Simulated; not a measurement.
Geometry relaxation of Al4Sb3P (part 1 of 2)

Al4Sb3P (Pm, 8 atoms in the cell), computed with DFT, r2SCAN, plane waves, PAW, no spin polarisation.

The structure was built on a prototype by a generator; it need not be a known phase. The geometry comes from this level: PBE. Figures and captions count atoms from 1; the log counts them from 0 in places.

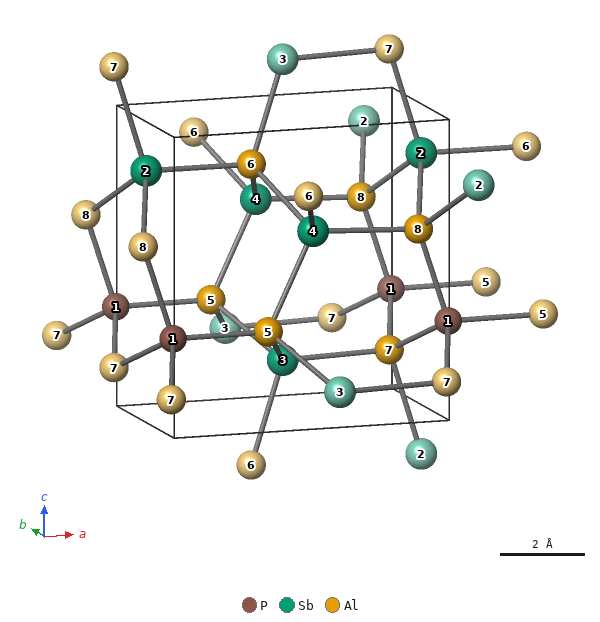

The starting structure (ball-and-stick view of the cell of the calculation, seen slightly off an axis; neighbours outside the cell are drawn fainter; atoms are numbered from 1 in the order of the input). An atom can appear more than once, as a periodic image. Near neighbours in the periodic cell (some may lie outside the picture): P has 4 Al at 2.42 to 2.50 Å; Sb has 4 Al at 2.64 to 2.73 Å; Al has 1 P at 2.42 to 2.43 Å and 3 Sb at 2.65 to 2.68 Å; Al has 4 Sb at 2.64 to 2.67 Å; Al has 2 P at 2.50 Å and 2 Sb at 2.71 to 2.73 Å.

Input file:
```yaml
crystal:
  lattice:
    - [7.0034601923, 0.0, -0.0027156973]
    - [0.0, 4.2611641117, 0.0]
    - [-0.0028804199, 0.0, 7.3797926864]
  atoms:
    - { symbol: P, position: [-0.0039481439, 0.0, 0.3306372668] }
    - { symbol: Sb, position: [0.0022246787, 0.5, 0.8352150367] }
    - { symbol: Sb, position: [0.4984426264, 0.5, 0.1766492561] }
    - { symbol: Sb, position: [0.5048488229, 0.0, 0.6580768438] }
    - { symbol: Al, position: [0.3414542265, 0.0, 0.3334833558] }
    - { symbol: Al, position: [0.3840475421, 0.5, 0.8348320704] }
    - { symbol: Al, position: [0.8854593888, 0.5, 0.188262717] }
    - { symbol: Al, position: [0.8874708585, 0.0, 0.6428434534] }
kpoints:
  mp_grid: { grid: [4, 6, 4] }
hamiltonian:
  xc: r2scan
scf:
  occupations: { method: fermi_dirac, width: 0.02 }
relax:
  f_tol: 0.005
  cell: {}
```

Command:
```bash
dft run input.yaml --threads 4 --pin off --max-ram 6451MiB --backend cpu --events-out ev --progress --plain --runs-dir out
```

Log:
```
Engine: dft, x86_64-unknown-linux-gnu
Pseudopotentials: kind: paw
Pseudopotential: P, paw, valence charge 5, recommended cutoff 500 eV (meta_gga), P.paw
Pseudopotential: Sb, paw, valence charge 15, recommended cutoff 500 eV (meta_gga), Sb.paw
Pseudopotential: Al, paw, valence charge 3, recommended cutoff 500 eV (meta_gga), Al.paw
Functional definition: r2SCAN
  parameter k0 = 0.174
  parameter k1 = 0.065
  parameter a1 = 4.9479
  exchange = r2scan_x(k0 = k0, k1 = k1, a1 = a1)
  correlation = r2scan_c
Crystal: 8 atoms, lattice volume = 220.234 Å³
Basis set: ecut = 500 eV, 5581 PW (Γ), exchange–correlation on 216×128×216 points (64 copies of the dense FFT grid, shifted against one another)
Bands: 39, of which v1, the nominal top of the filled ones, is band 31 counted from 1 (30 counted from 0)
Symmetry: 2 space group operations
Space group: Pm (ITA 6), of the structure as read, at distance tolerance 6.0e-5 Å
k-points: 40 of 96 (time reversal used)
Non-local potential: P, projectors of the file, l = 0: 2, l = 1: 2, l = 2: 2
Non-local potential: Sb, projectors of the file, l = 0: 2, l = 1: 2, l = 2: 2, l = 3: 2
Non-local potential: Al, projectors of the file, l = 0: 2, l = 1: 2, l = 2: 1
PAW form: soft (Blöchl's): semilocal exchange-correlation on the pseudo side does not see the compensation charge
PAW frozen core: P, regenerated for the run's functional (the file was generated under x = pbe(κ = 0.804, μ = 0.2195149727645171), c = pbe(β = 0.06672455060314922))
PAW frozen core: Sb, regenerated for the run's functional (the file was generated under x = pbe(κ = 0.804, μ = 0.2195149727645171), c = pbe(β = 0.06672455060314922))
PAW frozen core: Al, regenerated for the run's functional (the file was generated under x = pbe(κ = 0.804, μ = 0.2195149727645171), c = pbe(β = 0.06672455060314922))
PAW one-centre angular grid: P, 302 points (default); XC on 160 Gauss nodes
PAW one-centre angular grid: Sb, 590 points (default); XC on 160 Gauss nodes
PAW one-centre angular grid: Al, 302 points (default); XC on 160 Gauss nodes
Initial density: superposition of atomic densities (neutral atoms: chi_scale 0, normalization atom), corrected by the library's trained network
Initial wavefunctions: pseudopotential atomic-orbital guess
Functional: x = r2scan, c = r2scan; τ floored in thin density (d = 2e-4 eV/Å³)
SCF iter   1: F=—  HF=-22420.746301 eV  |F-HF|=—  |Δ(HF+E_count)|=         —  Δρ=3.90e-3  dr2=4.48e-2  dr2_τ=2.69e-2  ethr=1.77e-3  ⟨swp⟩=9.7  Hψ=7993  notcnv=0  defer=2
preconditioner: auto → Resta (q_TF=auto, 2.209 Å⁻¹)  ε∞=4.2  [insulator: Δε(μ)=0.791 eV  Ē_g=7.932 eV  σ=0.020 eV  W_gap=1.00  n_scr=38 (ndim 8)  ℏωp=14.2 eV  f_vac=0.012  D(μ)=0.00/eV (n_scr^D=0)  ε∞_Penn≈4.2]
SCF iter   2: F=—  HF=-22420.816098 eV  |F-HF|=—  |Δ(HF+E_count)|=   6.98e-2  Δρ=2.07e-3  dr2=1.41e-2  dr2_τ=1.06e-4  ethr=7.23e-5  ⟨swp⟩=4.2  Hψ=4089  notcnv=0  defer=119
SCF iter   3: F=—  HF=-22420.814042 eV  |F-HF|=—  |Δ(HF+E_count)|=   2.06e-3  Δρ=7.87e-4  dr2=1.23e-3  dr2_τ=5.16e-5  ethr=2.27e-5  ⟨swp⟩=2.5  Hψ=2321  notcnv=0  defer=79
automatic band count: iteration 3 solves 38 bands in place of 39: the levels show a gap, and the empty bands left out lie too high to hold charge; the band table lists the bands solved (type scf.n_extra_bands for more)
SCF iter   4: F=—  HF=-22420.813911 eV  |F-HF|=—  |Δ(HF+E_count)|=   1.31e-4  Δρ=2.18e-4  dr2=8.75e-5  dr2_τ=1.61e-6  ethr=1.99e-6  ⟨swp⟩=2.1  Hψ=2162  notcnv=0  defer=79
SCF iter   5: F=—  HF=-22420.813997 eV  |F-HF|=—  |Δ(HF+E_count)|=   8.57e-5  Δρ=4.59e-5  dr2=8.20e-6  dr2_τ=2.09e-7  ethr=1.41e-7  ⟨swp⟩=3.0  Hψ=3022  notcnv=0  defer=79
SCF iter   6: F=—  HF=-22420.813997 eV  |F-HF|=—  |Δ(HF+E_count)|=   5.67e-7  Δρ=1.73e-5  dr2=6.49e-7  dr2_τ=1.58e-8  ethr=1.32e-8  ⟨swp⟩=2.0  Hψ=2079  notcnv=0  defer=79
SCF iter   7: F=-22420.813997 eV  HF=-22420.813997 eV  |F-HF|=1.17e-9  |Δ(HF+E_count)|=   6.45e-8  Δρ=2.96e-6  dr2=3.21e-8  dr2_τ=7.53e-10  ethr=1.61e-10  ⟨swp⟩=6.0  Hψ=6203  notcnv=0
SCF 1 converged in 7 iterations: F = -22420.813997 eV  dr2 = 3.21e-8
  greatest PAW one-centre occupation: 0.993 electrons in one spin orbital (limit 2), on the Sb atom at site 1 (counted from 0), in its partial waves of l = 2
relax step   1: F+E_penalty+E_count = -22420.81399719 eV  Δ(F+E_penalty+E_count) = +0.000e0 eV  max|allowed force component| = 5.430e-2 eV/Å  Δτ_max = 0.0000 Å  P = -1.226 GPa  Ω = 220.234 Å³  (7 SCF iters, dr2 threshold 1.00e-7 eV, accepted)
Crystal: 8 atoms, lattice volume = 212.731 Å³
Basis set: ecut = 500 eV, 5441 PW (Γ), exchange–correlation on 216×128×216 points (64 copies of the dense FFT grid, shifted against one another)
Initial density: handed on by an earlier stage of this run
Initial wavefunctions: those handed on with the density
iter 1 solved again at ethr=9.57e-6 eV; its pass at ethr=3.10e-3 eV (dr2=5.94e-3 eV) is discarded
SCF iter   1: F=—  HF=-22420.789064 eV  |F-HF|=—  |Δ(HF+E_count)|=         —  Δρ=1.29e-3  dr2=5.54e-3  dr2_τ=1.43e-2  ethr=9.57e-6  ⟨swp⟩=2.9  Hψ=8827  notcnv=0
automatic band count: iteration 1 solves 36 bands in place of 39: the levels show a gap, and the empty bands left out lie too high to hold charge; the band table lists the bands solved (type scf.n_extra_bands for more)
preconditioner: auto → Resta (q_TF=auto, 2.222 Å⁻¹)  ε∞=4.6  [insulator: Δε(μ)=0.877 eV  Ē_g=7.562 eV  σ=0.020 eV  W_gap=1.00  n_scr=38 (ndim 8)  ℏωp=14.4 eV  f_vac=0.007  D(μ)=0.00/eV (n_scr^D=0)  ε∞_Penn≈4.6]
SCF iter   2: F=—  HF=-22420.817365 eV  |F-HF|=—  |Δ(HF+E_count)|=   2.83e-2  Δρ=9.63e-4  dr2=2.80e-3  dr2_τ=1.62e-5  ethr=8.93e-6  ⟨swp⟩=3.0  Hψ=2431  notcnv=0
SCF iter   3: F=—  HF=-22420.817702 eV  |F-HF|=—  |Δ(HF+E_count)|=   3.38e-4  Δρ=2.49e-4  dr2=2.48e-4  dr2_τ=8.75e-6  ethr=4.51e-6  ⟨swp⟩=2.0  Hψ=2127  notcnv=0
SCF iter   4: F=—  HF=-22420.817716 eV  |F-HF|=—  |Δ(HF+E_count)|=   1.39e-5  Δρ=1.31e-4  dr2=3.64e-5  dr2_τ=4.08e-7  ethr=4.00e-7  ⟨swp⟩=2.0  Hψ=2680  notcnv=0
SCF iter   5: F=—  HF=-22420.817728 eV  |F-HF|=—  |Δ(HF+E_count)|=   1.17e-5  Δρ=2.74e-5  dr2=2.68e-6  dr2_τ=4.66e-8  ethr=5.87e-8  ⟨swp⟩=2.0  Hψ=1963  notcnv=0
SCF iter   6: F=-22420.817729 eV  HF=-22420.817729 eV  |F-HF|=2.80e-8  |Δ(HF+E_count)|=   1.17e-6  Δρ=7.35e-6  dr2=1.95e-7  dr2_τ=2.73e-9  ethr=1.29e-9  ⟨swp⟩=5.7  Hψ=5382  notcnv=0
SCF 2 converged in 6 iterations: F = -22420.817729 eV  dr2 = 1.95e-7
  greatest PAW one-centre occupation: 0.993 electrons in one spin orbital (limit 2), on the Sb atom at site 3 (counted from 0), in its partial waves of l = 2
relax step   2: F+E_penalty+E_count = -22420.81772923 eV  Δ(F+E_penalty+E_count) = -3.732e-3 eV  max|allowed force component| = 1.808e-1 eV/Å  Δτ_max = 0.0255 Å  P = +0.961 GPa  Ω = 212.731 Å³  energy of the carried Pulay correction = +3.748e-4 eV  (6 SCF iters, dr2 threshold 8.00e-7 eV, accepted)
Crystal: 8 atoms, lattice volume = 215.777 Å³
Basis set: ecut = 500 eV, 5489 PW (Γ), exchange–correlation on 216×128×216 points (64 copies of the dense FFT grid, shifted against one another)
iter 1 solved again at ethr=3.97e-6 eV; its pass at ethr=3.10e-3 eV (dr2=2.46e-3 eV) is discarded
SCF iter   1: F=—  HF=-22420.824784 eV  |F-HF|=—  |Δ(HF+E_count)|=         —  Δρ=7.68e-4  dr2=2.07e-3  dr2_τ=3.89e-3  ethr=3.97e-6  ⟨swp⟩=3.3  Hψ=8607  notcnv=0
automatic band count: iteration 1 solves 36 bands in place of 39: the levels show a gap, and the empty bands left out lie too high to hold charge; the band table lists the bands solved (type scf.n_extra_bands for more)
preconditioner: auto → Resta (q_TF=auto, 2.216 Å⁻¹)  ε∞=4.7  [insulator: Δε(μ)=0.804 eV  Ē_g=7.483 eV  σ=0.020 eV  W_gap=1.00  n_scr=38 (ndim 8)  ℏωp=14.3 eV  f_vac=0.012  D(μ)=0.00/eV (n_scr^D=0)  ε∞_Penn≈4.7]
SCF iter   2: F=—  HF=-22420.831723 eV  |F-HF|=—  |Δ(HF+E_count)|=   6.94e-3  Δρ=5.46e-4  dr2=9.35e-4  dr2_τ=5.82e-6  ethr=3.33e-6  ⟨swp⟩=2.0  Hψ=2245  notcnv=0
SCF iter   3: F=—  HF=-22420.831855 eV  |F-HF|=—  |Δ(HF+E_count)|=   1.32e-4  Δρ=1.33e-4  dr2=7.14e-5  dr2_τ=3.45e-6  ethr=1.51e-6  ⟨swp⟩=2.0  Hψ=1944  notcnv=0
SCF iter   4: F=—  HF=-22420.831910 eV  |F-HF|=—  |Δ(HF+E_count)|=   5.47e-5  Δρ=6.40e-5  dr2=9.09e-6  dr2_τ=1.26e-7  ethr=1.15e-7  ⟨swp⟩=2.1  Hψ=2439  notcnv=0
SCF iter   5: F=-22420.831914 eV  HF=-22420.831913 eV  |F-HF|=2.35e-7  |Δ(HF+E_count)|=   3.30e-6  Δρ=1.51e-5  dr2=7.47e-7  dr2_τ=1.41e-8  ethr=1.29e-9  ⟨swp⟩=4.3  Hψ=6666  notcnv=0
SCF 3 converged in 5 iterations: F = -22420.831914 eV  dr2 = 7.47e-7
relax step   3: F+E_penalty+E_count = -22420.83191364 eV  Δ(F+E_penalty+E_count) = -1.418e-2 eV  max|allowed force component| = 2.362e-2 eV/Å  Δτ_max = 0.0268 Å  P = -0.006 GPa  Ω = 215.777 Å³  energy of the carried Pulay correction = +2.210e-4 eV  (5 SCF iters, dr2 threshold 8.00e-7 eV, accepted)
Crystal: 8 atoms, lattice volume = 215.847 Å³
Basis set: ecut = 500 eV, 5485 PW (Γ), exchange–correlation on 216×128×216 points (64 copies of the dense FFT grid, shifted against one another)
iter 1 solved again at ethr=2.78e-7 eV; its pass at ethr=3.10e-3 eV (dr2=1.72e-4 eV) is discarded
SCF iter   1: F=—  HF=-22420.830786 eV  |F-HF|=—  |Δ(HF+E_count)|=         —  Δρ=3.22e-4  dr2=1.79e-4  dr2_τ=1.65e-3  ethr=2.78e-7  ⟨swp⟩=3.9  Hψ=8871  notcnv=0
automatic band count: iteration 1 solves 36 bands in place of 39: the levels show a gap, and the empty bands left out lie too high to hold charge; the band table lists the bands solved (type scf.n_extra_bands for more)
preconditioner: auto → Resta (q_TF=auto, 2.216 Å⁻¹)  ε∞=4.6  [insulator: Δε(μ)=0.797 eV  Ē_g=7.487 eV  σ=0.020 eV  W_gap=1.00  n_scr=38 (ndim 8)  ℏωp=14.3 eV  f_vac=0.011  D(μ)=0.00/eV (n_scr^D=0)  ε∞_Penn≈4.6]
SCF iter   2: F=—  HF=-22420.831967 eV  |F-HF|=—  |Δ(HF+E_count)|=   1.18e-3  Δρ=2.14e-4  dr2=7.97e-5  dr2_τ=1.46e-6  ethr=2.78e-7  ⟨swp⟩=2.0  Hψ=2680  notcnv=0
SCF iter   3: F=—  HF=-22420.831978 eV  |F-HF|=—  |Δ(HF+E_count)|=   1.18e-5  Δρ=5.22e-5  dr2=7.13e-6  dr2_τ=8.08e-7  ethr=1.29e-7  ⟨swp⟩=2.3  Hψ=2690  notcnv=0
SCF iter   4: F=—  HF=-22420.832040 eV  |F-HF|=—  |Δ(HF+E_count)|=   6.16e-5  Δρ=2.25e-5  dr2=8.14e-7  dr2_τ=2.19e-8  ethr=1.15e-8  ⟨swp⟩=3.0  Hψ=2746  notcnv=0
SCF iter   5: F=—  HF=-22420.832040 eV  |F-HF|=—  |Δ(HF+E_count)|=   1.49e-7  Δρ=6.21e-6  dr2=9.29e-8  dr2_τ=3.07e-9  ethr=1.31e-9  ⟨swp⟩=3.0  Hψ=2764  notcnv=0
SCF iter   6: F=-22420.832040 eV  HF=-22420.832040 eV  |F-HF|=6.40e-10  |Δ(HF+E_count)|=   1.58e-8  Δρ=7.80e-7  dr2=3.07e-9  dr2_τ=6.55e-11  ethr=5.62e-11  ⟨swp⟩=5.6  Hψ=5930  notcnv=0
SCF 4 converged in 6 iterations: F = -22420.832040 eV  dr2 = 3.07e-9
relax step   4: F+E_penalty+E_count = -22420.83204017 eV  Δ(F+E_penalty+E_count) = -1.265e-4 eV  max|allowed force component| = 1.334e-2 eV/Å  Δτ_max = 0.0071 Å  P = -0.016 GPa  Ω = 215.847 Å³  energy of the carried Pulay correction = +2.176e-4 eV  (6 SCF iters, dr2 threshold 3.49e-8 eV, accepted)
Crystal: 8 atoms, lattice volume = 215.787 Å³
iter 1 solved again at ethr=4.18e-8 eV; its pass at ethr=3.10e-3 eV (dr2=2.59e-5 eV) is discarded
```

Time and hardware: the r2SCAN relaxation behind this (8 atoms in its input) needed 29 s on 4 threads of AMD EPYC 9R45 (Zen 5), with a peak memory of 1.1 GiB. The host was shared, so the time is rough. The program was a development build.
